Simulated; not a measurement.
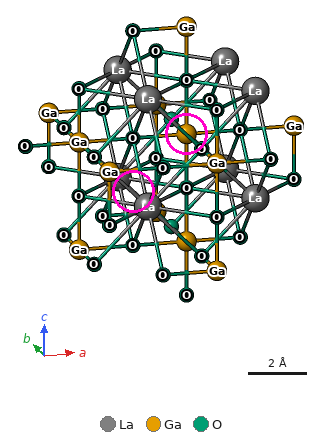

Perfect LaGaO₃. The picture is a ball-and-stick view of the atoms within 5.2 Å of one point, seen slightly off an axis.

All numbers below come from an electronic-structure code, DFT, PBEsol, PAW, plane waves. Set-up: plane-wave cutoff 420 eV; k-point mesh 1 × 1 × 1; mesh shifted by (0.25, 0.25, 0.25); collinear spin. Fermi-Dirac smearing of 0.01 eV. A uniform background neutralises the charged cell. The axes drawn are those of the host's conventional cell.

A gallium atom is replaced by aluminium and an extra gallium atom is put between the host's atoms (an interstitial), the two sites 2.7 Å apart at the ringed places, in charge state +2. The supercell has 40 sites, and the atoms are relaxed at the host's cell.

### How do the neighbours respond?

In the host the Ga atom has 6 O at 1.93 Å; the Al atom ends with 6 O at 1.82 to 2.03 Å. The Ga atom starts at a place that has, in the undisturbed host, about 4 O at 1.92 to 1.94 Å, 2 La at 1.93 to 1.94 Å around it and ends with 3 O at 1.81 to 1.97 Å. Of the host's atoms, a lanthanum atom moves furthest from its site, by 0.77 Å. The Al atom itself moves about 0.21 Å from where it was put, the exact value depending on how a shift of the host is counted. The Ga atom itself moves about 0.86 Å from where it was put, the exact value depending on how a shift of the host is counted. The cell's net moment is 1.00 μB.

The relaxed defect, seen from the same direction:

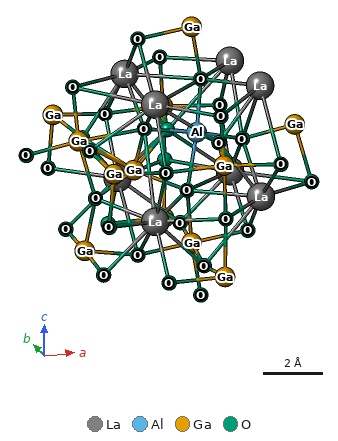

Limits of the set-up: the periodic images lie only 7.7 Å apart, so the values are limited by the cell's size; the cell is charged, on a uniform background, and energies carry no finite-size correction.

Cost: the run behind this (41 atoms in its input, 2 SCF iterations) needed 2 min (wall time) on 7 threads of Arm Neoverse V2. Launch command: `dft run in.yaml --threads 7 --pin off --max-ram 13300MiB --runs-dir r --events-out ev --progress --plain`. The machine was shared with other jobs. The program was a development build.
